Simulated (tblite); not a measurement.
**Geometry relaxation, with input and output: C4H9FOSi**

C4H9FOSi, computed with GFN2-xTB geometry optimisation, gas phase (tblite 0.8.0).

It belongs to a series of runs on one base structure; here: H on Si replaced by F.

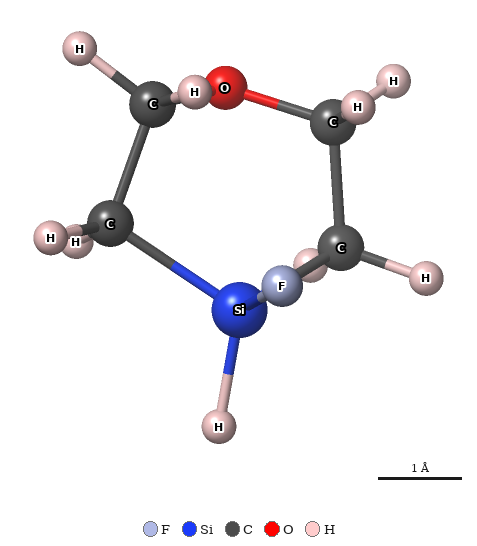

**Figure 1.** The input geometry (ball-and-stick view, seen at a tilt).

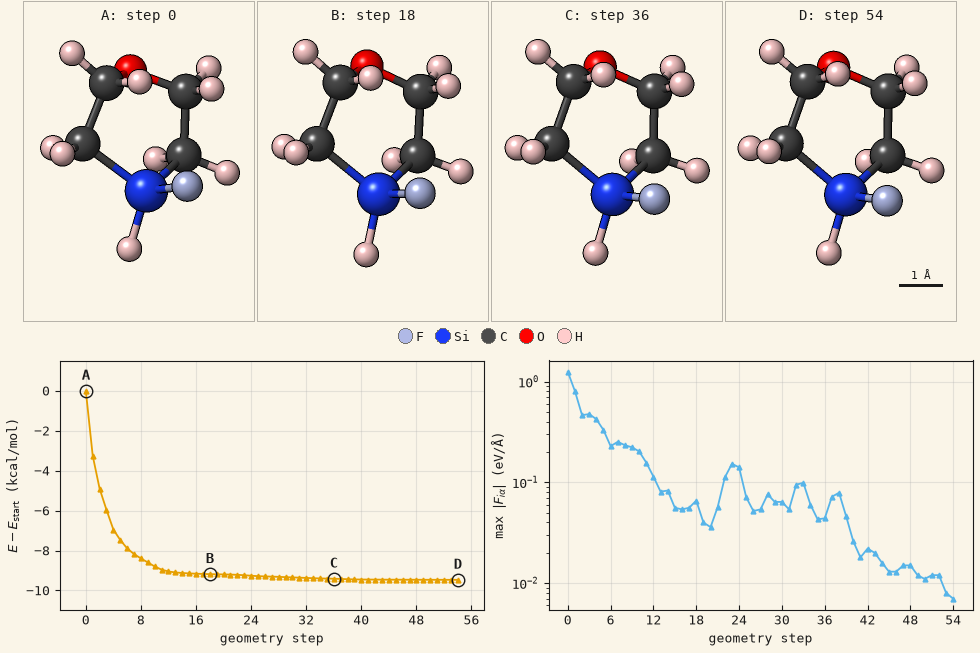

**Figure 2.** Frames of the relaxation (ball-and-stick view, seen at a tilt) above the curves, on which the letters mark them (steps are counted from 0).

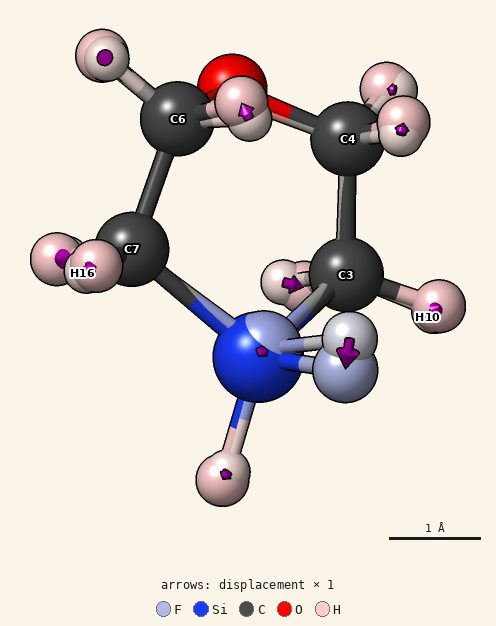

**Figure 3.** Start (faint) and end (solid) with the displacements as pink arrows, at true length (ball-and-stick view, seen at a tilt). The two geometries are laid on each other by the best rigid fit. The largest move after the best rigid fit is that of F1, 0.37 Å. By element the largest moves are F 0.37 Å, H 0.25 Å, Si 0.12 Å, O 0.09 Å, C 0.06 Å. Among the contacts that change: F1–Si2 1.675 → 1.622 Å, C3–H9 1.117 → 1.090 Å, Si2–C3 1.870 → 1.897 Å, O5–C6 1.383 → 1.409 Å. Among the angles that change: F1–Si2–H8 113.9° → 104.7°, O5–C6–H14 113.8° → 105.0°, Si2–C7–C6 104.4° → 109.8°. The energy falls by 9.47 kcal/mol in 54 geometry steps. Largest force component: 1.3 eV/Å at the start, 0.007 eV/Å at the end. (Atoms are counted from 1 in the order of the input.)

The input that produced these results follows, with the program's output.

**Input**
```
{"job": {"kind": "relax", "xc": "GFN2-xTB", "basis": "xTB"}, "charge": 0, "multiplicity": 1}
F      0.288300    -0.486900    -2.304900
Si    -0.038200    -1.184500    -0.817100
C     -1.525900    -0.344600    -0.056200
C     -1.090800     1.089200     0.238000
O     -0.021000     1.066100     1.130900
C      1.194000     0.816400     0.518300
C      1.399200    -0.676400     0.293700
H     -0.198300    -2.630800    -0.866000
H     -1.721700    -0.833800     0.928300
H     -2.404200    -0.374100    -0.731000
H     -1.956700     1.640700     0.683000
H     -0.838700     1.531700    -0.743200
H      1.224500     1.274100    -0.490300
H      2.066400     1.200900     1.081900
H      1.250400    -1.178700     1.281500
H      2.365000    -0.900300    -0.158400
```

The first line tells a small driver script what to run in tblite; the rest is the geometry in Å.

Launched with:
```bash
OMP_NUM_THREADS=1 python <driver script> task.json out
```

**Output**
```
step      E/eV     max force
  0    -645.50644    1.535
  1    -645.64732    0.843
  2    -645.71886    0.671
  3    -645.76501    0.592
  4    -645.80776    0.519
  5    -645.83046    0.423
  6    -645.84865    0.271
  7    -645.86097    0.288
  8    -645.87055    0.269
  9    -645.87916    0.236
 10    -645.88795    0.224
 11    -645.89482    0.192
 12    -645.89886    0.128
 13    -645.90090    0.092
 14    -645.90215    0.090
 15    -645.90301    0.062
 16    -645.90363    0.060
 17    -645.90416    0.059
 18    -645.90461    0.068
 19    -645.90495    0.043
 20    -645.90522    0.044
 21    -645.90554    0.058
 22    -645.90608    0.113
 23    -645.90695    0.155
 24    -645.90806    0.145
 25    -645.90897    0.086
 26    -645.90953    0.054
 27    -645.90998    0.070
 28    -645.91050    0.079
 29    -645.91110    0.085
 30    -645.91170    0.081
 31    -645.91226    0.074
 32    -645.91283    0.106
 33    -645.91342    0.103
 34    -645.91390    0.060
 35    -645.91424    0.051
 36    -645.91457    0.048
 37    -645.91504    0.079
 38    -645.91561    0.082
 39    -645.91606    0.047
 40    -645.91627    0.029
 41    -645.91636    0.023
 42    -645.91645    0.022
 43    -645.91655    0.021
 44    -645.91662    0.017
 45    -645.91666    0.015
 46    -645.91670    0.014
 47    -645.91675    0.016
 48    -645.91680    0.018
 49    -645.91684    0.013
 50    -645.91687    0.013
 51    -645.91689    0.012
 52    -645.91692    0.012
 53    -645.91695    0.011
 54    -645.91697    0.007
```

**Trajectory as extended XYZ (Å, eV, eV/Å), 14 of the 55 frames kept, from step=0 to step=54**
```
16
Properties=species:S:1:pos:R:3:forces:R:3 step=0 energy=-645.50644
F     0.2883   -0.4869   -2.3049   -0.3280  -0.6270   0.9830
Si   -0.0382   -1.1845   -0.8171    0.5110  -0.3760  -1.0370
C    -1.5259   -0.3446   -0.0562   -0.5600  -0.4050   0.1750
C    -1.0908    1.0892    0.2380   -1.1350  -0.2000  -0.2950
O    -0.0210    1.0661    1.1309   -0.0560   1.1180   0.5700
C     1.1940    0.8164    0.5183    1.2520  -0.2160  -0.8620
C     1.3992   -0.6764    0.2937   -0.5380  -0.6810   0.4730
H    -0.1983   -2.6308   -0.8660    0.0210   0.0150  -0.3200
H    -1.7217   -0.8338    0.9283   -0.3060   0.3070  -0.8490
H    -2.4042   -0.3741   -0.7310    0.2870   0.0250   0.6790
H    -1.9567    1.6407    0.6830    0.8110  -0.1250  -0.0660
H    -0.8387    1.5317   -0.7432    0.0850   0.3800   0.4090
H     1.2245    1.2741   -0.4903    0.0830   0.3170   0.2870
H     2.0664    1.2009    1.0819   -0.7150   0.1880   0.2110
H     1.2504   -1.1787    1.2815    0.5940   0.2420  -0.7500
H     2.3650   -0.9003   -0.1584   -0.0050   0.0390   0.3910
16
Properties=species:S:1:pos:R:3:forces:R:3 step=4 energy=-645.80776
F     0.2656   -0.5320   -2.2628   -0.0260  -0.0830  -0.2910
Si   -0.0307   -1.2279   -0.8412   -0.1190  -0.1280   0.2670
C    -1.5188   -0.3691   -0.0676   -0.0450   0.1640   0.0910
C    -1.1095    1.0694    0.2310    0.2900   0.2710   0.0660
O    -0.0060    1.1563    1.1140    0.0400  -0.0760  -0.1630
C     1.2168    0.8056    0.4894   -0.2150   0.3060   0.0850
C     1.3751   -0.7008    0.2856    0.1540   0.2420   0.1160
H    -0.1964   -2.6504   -0.9112   -0.0160  -0.4240  -0.2990
H    -1.7663   -0.8297    0.8816   -0.1330  -0.1860   0.1170
H    -2.4098   -0.3752   -0.6853   -0.1070   0.0250  -0.0940
H    -1.9133    1.6435    0.6950   -0.0590  -0.0830   0.1460
H    -0.8392    1.5706   -0.7067   -0.0800   0.1230  -0.1460
H     1.2450    1.3116   -0.4844    0.2290   0.0520  -0.0910
H     2.0139    1.2203    1.1129   -0.0760  -0.0690   0.1090
H     1.3035   -1.1807    1.2548    0.0520  -0.1130   0.1370
H     2.3625   -0.9027   -0.1164    0.1110  -0.0230  -0.0500
16
Properties=species:S:1:pos:R:3:forces:R:3 step=8 energy=-645.87055
F     0.2465   -0.5783   -2.2714   -0.0810  -0.2340   0.1060
Si   -0.0391   -1.2640   -0.8218    0.0150  -0.0040   0.0050
C    -1.5240   -0.3589   -0.0587    0.0120  -0.0760  -0.0300
C    -1.0987    1.0909    0.2298   -0.1610  -0.0840  -0.0270
O     0.0018    1.1870    1.0967   -0.0210  -0.0180  -0.0170
C     1.2154    0.8313    0.4858    0.1320  -0.1150   0.0320
C     1.3830   -0.6853    0.2949   -0.0400  -0.1000  -0.0490
H    -0.1955   -2.7071   -0.9782    0.0400   0.1710  -0.1110
H    -1.8013   -0.8474    0.8777    0.0280   0.1280   0.0170
H    -2.4196   -0.3662   -0.6811    0.1050   0.0910  -0.0610
H    -1.9056    1.6346    0.7238   -0.0730   0.0320   0.0480
H    -0.8552    1.6040   -0.7153   -0.1250  -0.0440   0.0020
H     1.2909    1.3341   -0.4933    0.1050  -0.0350   0.0830
H     1.9889    1.2228    1.1459    0.1290   0.0340   0.0640
H     1.3318   -1.1886    1.2621   -0.0170   0.1500   0.0110
H     2.3731   -0.8999   -0.1085   -0.0500   0.1040  -0.0720
16
Properties=species:S:1:pos:R:3:forces:R:3 step=12 energy=-645.89886
F     0.2218   -0.6475   -2.2693   -0.0040  -0.0190  -0.1050
Si   -0.0434   -1.2815   -0.8020   -0.0070   0.0500   0.0330
C    -1.5269   -0.3603   -0.0559    0.0190   0.0310  -0.0050
C    -1.1136    1.0922    0.2281    0.1140  -0.0180   0.0560
O     0.0030    1.1930    1.0837    0.0350   0.0580  -0.0040
C     1.2322    0.8312    0.4933   -0.0880   0.0320   0.0150
C     1.3852   -0.6853    0.2963    0.0080   0.0640   0.0190
H    -0.1872   -2.7083   -1.0361    0.0080   0.0290   0.0390
H    -1.8146   -0.8322    0.8840   -0.0510   0.0580  -0.0060
H    -2.4052   -0.3453   -0.6986    0.0060  -0.0530  -0.0430
H    -1.9161    1.6303    0.7464    0.0560  -0.0580  -0.0520
H    -0.8942    1.6095   -0.7216   -0.0790  -0.0450   0.0600
H     1.3397    1.3360   -0.4801    0.0190   0.0070   0.0390
H     1.9994    1.2226    1.1720   -0.0600  -0.0920  -0.0340
H     1.3418   -1.1653    1.2729    0.0460  -0.0070   0.0150
H     2.3707   -0.8801   -0.1246   -0.0220  -0.0370  -0.0270
16
Properties=species:S:1:pos:R:3:forces:R:3 step=17 energy=-645.90416
F     0.2153   -0.6658   -2.2822   -0.0070  -0.0070  -0.0110
Si   -0.0425   -1.2767   -0.8011   -0.0120  -0.0150   0.0020
C    -1.5259   -0.3583   -0.0546    0.0230  -0.0190  -0.0120
C    -1.1088    1.0908    0.2328   -0.0180   0.0040  -0.0100
O     0.0062    1.2038    1.0854    0.0000  -0.0110  -0.0560
C     1.2304    0.8340    0.4954    0.0090  -0.0070   0.0130
C     1.3844   -0.6809    0.2984   -0.0100  -0.0110  -0.0340
H    -0.1841   -2.7030   -1.0363    0.0040   0.0060   0.0510
H    -1.8274   -0.8212    0.8845   -0.0220  -0.0120  -0.0070
H    -2.3973   -0.3490   -0.7085    0.0220   0.0040  -0.0060
H    -1.9128    1.6215    0.7478   -0.0370   0.0230   0.0400
H    -0.9094    1.6062   -0.7190    0.0270   0.0150   0.0000
H     1.3502    1.3406   -0.4747   -0.0110   0.0190   0.0160
H     1.9969    1.2093    1.1776    0.0310   0.0100   0.0380
H     1.3523   -1.1617    1.2758    0.0110  -0.0050  -0.0170
H     2.3649   -0.8808   -0.1325   -0.0090   0.0070  -0.0080
16
Properties=species:S:1:pos:R:3:forces:R:3 step=21 energy=-645.90554
F     0.2110   -0.6741   -2.2888   -0.0130  -0.0170   0.0240
Si   -0.0431   -1.2762   -0.8024    0.0060   0.0000   0.0070
C    -1.5244   -0.3587   -0.0548   -0.0260   0.0200  -0.0080
C    -1.1114    1.0923    0.2325    0.0060   0.0000   0.0080
O     0.0065    1.2065    1.0812   -0.0070  -0.0080   0.0570
C     1.2329    0.8349    0.4974   -0.0020   0.0040  -0.0020
C     1.3836   -0.6799    0.2946    0.0200   0.0110  -0.0010
H    -0.1824   -2.7032   -1.0230   -0.0020  -0.0280   0.0320
H    -1.8367   -0.8204    0.8820    0.0160  -0.0090  -0.0230
H    -2.3902   -0.3504   -0.7148   -0.0160   0.0130  -0.0220
H    -1.9160    1.6204    0.7547    0.0300  -0.0090  -0.0250
H    -0.9098    1.6089   -0.7189   -0.0170   0.0100   0.0100
H     1.3529    1.3470   -0.4699    0.0270   0.0060   0.0110
H     1.9993    1.2046    1.1861   -0.0290   0.0000  -0.0140
H     1.3583   -1.1626    1.2716   -0.0140  -0.0060  -0.0260
H     2.3619   -0.8802   -0.1387    0.0210   0.0120  -0.0260
16
Properties=species:S:1:pos:R:3:forces:R:3 step=25 energy=-645.90897
F     0.1906   -0.7080   -2.2964   -0.0080  -0.0300  -0.0010
Si   -0.0464   -1.2803   -0.7964    0.0210  -0.0120  -0.0310
C    -1.5278   -0.3528   -0.0647   -0.0080  -0.0190  -0.0250
C    -1.1134    1.0953    0.2359    0.0050  -0.0130   0.0050
O     0.0055    1.2050    1.0842   -0.0010  -0.0490   0.0710
C     1.2361    0.8384    0.5056    0.0180   0.0100  -0.0170
C     1.3907   -0.6713    0.2763   -0.0110  -0.0240   0.0160
H    -0.1784   -2.7176   -0.9648   -0.0070   0.0180   0.0090
H    -1.8564   -0.8247    0.8612    0.0000   0.0260  -0.0050
H    -2.3787   -0.3438   -0.7442   -0.0310   0.0460   0.0080
H    -1.9152    1.6184    0.7660    0.0050  -0.0050  -0.0170
H    -0.9174    1.6232   -0.7098    0.0050  -0.0010  -0.0120
H     1.3743    1.3698   -0.4467   -0.0140   0.0190  -0.0610
H     1.9949    1.1951    1.2077   -0.0040   0.0010   0.0290
H     1.3693   -1.1690    1.2447    0.0380  -0.0110   0.0280
H     2.3647   -0.8689   -0.1701   -0.0060   0.0460   0.0020
16
Properties=species:S:1:pos:R:3:forces:R:3 step=29 energy=-645.91110
F     0.1799   -0.7308   -2.3035    0.0120  -0.0220  -0.0310
Si   -0.0460   -1.2830   -0.7962   -0.0190   0.0120   0.0210
C    -1.5304   -0.3513   -0.0748   -0.0050   0.0270   0.0090
C    -1.1119    1.0934    0.2385    0.0020   0.0030  -0.0100
O     0.0048    1.1919    1.0932   -0.0100   0.0060  -0.0590
C     1.2387    0.8408    0.5084   -0.0270  -0.0190   0.0240
C     1.3938   -0.6685    0.2704    0.0190   0.0230  -0.0020
H    -0.1782   -2.7223   -0.9330   -0.0070  -0.0140  -0.0110
H    -1.8655   -0.8214    0.8492   -0.0120  -0.0040  -0.0070
H    -2.3796   -0.3299   -0.7570   -0.0020   0.0170   0.0110
H    -1.9144    1.6159    0.7676   -0.0010  -0.0130   0.0070
H    -0.9178    1.6284   -0.7045    0.0510  -0.0080   0.0230
H     1.3788    1.3821   -0.4424   -0.0460  -0.0330   0.0640
H     1.9918    1.1906    1.2217   -0.0050   0.0040  -0.0300
H     1.3833   -1.1735    1.2365    0.0370   0.0190  -0.0080
H     2.3652   -0.8534   -0.1856    0.0130   0.0030  -0.0010
16
Properties=species:S:1:pos:R:3:forces:R:3 step=33 energy=-645.91342
F     0.1669   -0.7723   -2.3182    0.0140  -0.0350   0.0390
Si   -0.0489   -1.2858   -0.7934    0.0110  -0.0100  -0.0070
C    -1.5356   -0.3445   -0.0877   -0.0010  -0.0110   0.0040
C    -1.1110    1.0926    0.2399   -0.0020   0.0220   0.0150
O     0.0004    1.1780    1.0992   -0.0150   0.0220   0.0990
C     1.2367    0.8398    0.5180   -0.0110   0.0050   0.0060
C     1.4018   -0.6623    0.2589   -0.0040  -0.0280  -0.0130
H    -0.1796   -2.7309   -0.8872   -0.0070   0.0250  -0.0210
H    -1.8842   -0.8186    0.8291   -0.0090  -0.0050   0.0060
H    -2.3803   -0.3068   -0.7743    0.0110  -0.0180  -0.0200
H    -1.9137    1.6101    0.7730   -0.0110   0.0200  -0.0090
H    -0.9046    1.6366   -0.6935    0.0150   0.0120  -0.0280
H     1.3745    1.3947   -0.4218   -0.0150   0.0080  -0.0290
H     1.9860    1.1854    1.2364    0.0070   0.0070  -0.0060
H     1.4142   -1.1762    1.2201    0.0080  -0.0050  -0.0090
H     2.3699   -0.8307   -0.2101    0.0060  -0.0080  -0.0270
16
Properties=species:S:1:pos:R:3:forces:R:3 step=37 energy=-645.91504
F     0.1654   -0.8036   -2.3216    0.0210   0.0040  -0.0080
Si   -0.0497   -1.2879   -0.7894   -0.0080  -0.0030   0.0310
C    -1.5377   -0.3402   -0.0931    0.0100   0.0190   0.0130
C    -1.1099    1.0958    0.2445   -0.0020  -0.0130   0.0080
O    -0.0047    1.1710    1.1158    0.0150  -0.0280  -0.0720
C     1.2318    0.8398    0.5259    0.0100   0.0070  -0.0080
C     1.4065   -0.6608    0.2519    0.0010   0.0370   0.0200
H    -0.1831   -2.7313   -0.8695   -0.0140  -0.0310  -0.0130
H    -1.8961   -0.8167    0.8193   -0.0040   0.0070  -0.0080
H    -2.3771   -0.2971   -0.7872    0.0360  -0.0150  -0.0030
H    -1.9169    1.6123    0.7722    0.0010   0.0300  -0.0190
H    -0.8913    1.6408   -0.6885   -0.0020  -0.0090   0.0600
H     1.3628    1.4004   -0.4132   -0.0280   0.0040   0.0190
H     1.9851    1.1839    1.2409   -0.0010   0.0040  -0.0030
H     1.4354   -1.1790    1.2102    0.0010  -0.0240  -0.0100
H     2.3718   -0.8186   -0.2297   -0.0370   0.0100  -0.0080
16
Properties=species:S:1:pos:R:3:forces:R:3 step=42 energy=-645.91645
F     0.1647   -0.8409   -2.3241    0.0120   0.0120   0.0120
Si   -0.0515   -1.2935   -0.7812   -0.0010  -0.0120  -0.0020
C    -1.5387   -0.3343   -0.0986    0.0040  -0.0150  -0.0060
C    -1.1099    1.0970    0.2507    0.0080  -0.0010  -0.0010
O    -0.0080    1.1595    1.1259   -0.0030  -0.0010   0.0220
C     1.2295    0.8413    0.5332   -0.0090  -0.0010   0.0020
C     1.4111   -0.6547    0.2443   -0.0090  -0.0140  -0.0080
H    -0.1894   -2.7392   -0.8437   -0.0110   0.0030   0.0030
H    -1.9134   -0.8138    0.8050   -0.0090   0.0070   0.0090
H    -2.3651   -0.2883   -0.8068    0.0010   0.0010  -0.0110
H    -1.9180    1.6198    0.7708    0.0070  -0.0060   0.0130
H    -0.8796    1.6479   -0.6736   -0.0020   0.0050  -0.0210
H     1.3509    1.4128   -0.3995    0.0070   0.0040  -0.0130
H     1.9824    1.1832    1.2494    0.0000   0.0040   0.0000
H     1.4602   -1.1869    1.1939    0.0070   0.0060   0.0080
H     2.3672   -0.8009   -0.2570   -0.0020   0.0080  -0.0090
16
Properties=species:S:1:pos:R:3:forces:R:3 step=46 energy=-645.91670
F     0.1702   -0.8401   -2.3211    0.0050   0.0060   0.0100
Si   -0.0520   -1.2960   -0.7800    0.0010   0.0040   0.0080
C    -1.5385   -0.3352   -0.0985   -0.0040   0.0100  -0.0020
C    -1.1089    1.0965    0.2509   -0.0050   0.0000   0.0010
O    -0.0089    1.1576    1.1283    0.0040   0.0030  -0.0130
C     1.2277    0.8408    0.5335    0.0080   0.0010  -0.0030
C     1.4102   -0.6555    0.2442    0.0090   0.0080   0.0030
H    -0.1939   -2.7409   -0.8438   -0.0070  -0.0030   0.0010
H    -1.9164   -0.8116    0.8060   -0.0040   0.0030  -0.0130
H    -2.3621   -0.2883   -0.8102   -0.0040   0.0000   0.0020
H    -1.9159    1.6200    0.7719   -0.0070  -0.0080   0.0010
H    -0.8778    1.6482   -0.6739   -0.0030  -0.0100   0.0070
H     1.3479    1.4130   -0.3997   -0.0020  -0.0080   0.0010
H     1.9818    1.1846    1.2477    0.0010  -0.0060   0.0030
H     1.4643   -1.1867    1.1943    0.0060   0.0040  -0.0030
H     2.3647   -0.7975   -0.2613    0.0030  -0.0030  -0.0030
16
Properties=species:S:1:pos:R:3:forces:R:3 step=50 energy=-645.91687
F     0.1733   -0.8424   -2.3170    0.0020   0.0000   0.0020
Si   -0.0525   -1.2979   -0.7763    0.0030   0.0050   0.0010
C    -1.5395   -0.3339   -0.1009   -0.0060  -0.0060   0.0040
C    -1.1092    1.0963    0.2517   -0.0030  -0.0020  -0.0010
O    -0.0088    1.1564    1.1286   -0.0020  -0.0030   0.0010
C     1.2282    0.8410    0.5341    0.0000  -0.0020  -0.0030
C     1.4123   -0.6545    0.2426    0.0030  -0.0040   0.0030
H    -0.1990   -2.7429   -0.8376   -0.0010   0.0090   0.0010
H    -1.9225   -0.8093    0.8013   -0.0060  -0.0110   0.0050
H    -2.3607   -0.2862   -0.8153    0.0000   0.0060  -0.0040
H    -1.9165    1.6173    0.7748   -0.0020   0.0030  -0.0060
H    -0.8779    1.6477   -0.6725   -0.0060   0.0100   0.0010
H     1.3475    1.4138   -0.3985    0.0060   0.0020  -0.0020
H     1.9814    1.1832    1.2501    0.0010   0.0010  -0.0060
H     1.4721   -1.1858    1.1919    0.0090  -0.0040   0.0030
H     2.3643   -0.7940   -0.2685    0.0020  -0.0040   0.0020
16
Properties=species:S:1:pos:R:3:forces:R:3 step=54 energy=-645.91697
F     0.1761   -0.8427   -2.3140    0.0000   0.0020  -0.0050
Si   -0.0524   -1.2975   -0.7737   -0.0050  -0.0020   0.0010
C    -1.5413   -0.3342   -0.1013    0.0050   0.0020  -0.0020
C    -1.1102    1.0957    0.2520    0.0020   0.0020   0.0030
O    -0.0090    1.1551    1.1284    0.0000  -0.0030   0.0000
C     1.2285    0.8406    0.5337   -0.0030   0.0000   0.0020
C     1.4142   -0.6547    0.2426   -0.0010  -0.0030  -0.0010
H    -0.2025   -2.7419   -0.8344    0.0020   0.0010   0.0010
H    -1.9274   -0.8107    0.7994   -0.0020   0.0000  -0.0050
H    -2.3599   -0.2840   -0.8186    0.0010  -0.0030   0.0010
H    -1.9175    1.6166    0.7748    0.0000   0.0050   0.0040
H    -0.8795    1.6493   -0.6713   -0.0040  -0.0020  -0.0010
H     1.3482    1.4141   -0.3984    0.0000  -0.0020  -0.0020
H     1.9816    1.1828    1.2496    0.0010   0.0070   0.0000
H     1.4788   -1.1861    1.1916    0.0020  -0.0020   0.0040
H     2.3646   -0.7934   -0.2718    0.0030  -0.0010   0.0000
```

**Key numbers**

```json
{"quantity": "outcome", "value": "converged"}
{"quantity": "total energy", "value": "−645.9170 eV"}
{"quantity": "hardware", "value": "1 CPU thread, shared host"}
{"quantity": "wall time", "value": "0.53 s"}
{"quantity": "peak memory", "value": "0.18 GiB"}
```

Hardware used: one thread of Arm Neoverse N1. The machine was shared with other jobs.
